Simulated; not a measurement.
# Counting the atoms in a cell of K₃As

K₃As in the cubic space group Pm3̄m, with a = 6.432 Å. Cell and atoms were relaxed with PBEsol.

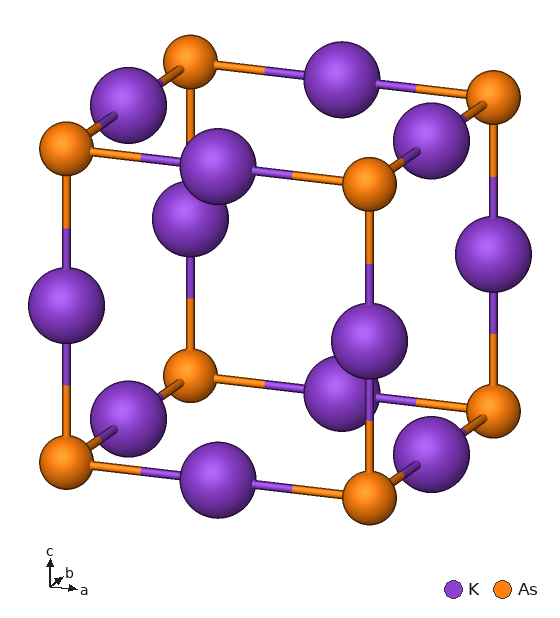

The picture shows more atoms than one cell owns: a corner is shared by eight cells, an edge by four and a face by two. That gives:

```
element        place  drawn  share of each  atoms
      K   on an edge     12            1/4      3
     As  at a corner      8            1/8      1
```

So the cell holds 3 K and 1 As, which is one formula unit of K₃As.

Its volume is 266.12 Å³ and the atoms in it weigh 192.22 u, so the density is 192.22 × 1.6605 / 266.12 = 1.20 g/cm³.

The structure was constructed for the calculation and doesn't come from an experiment.

Measured cost: 3.4 s on 4 threads of AMD EPYC 9R45 (Zen 5), shared host (cell relaxation, PBEsol, K3As, 4 atoms, k-mesh 6×6×6, cutoff 420 eV).
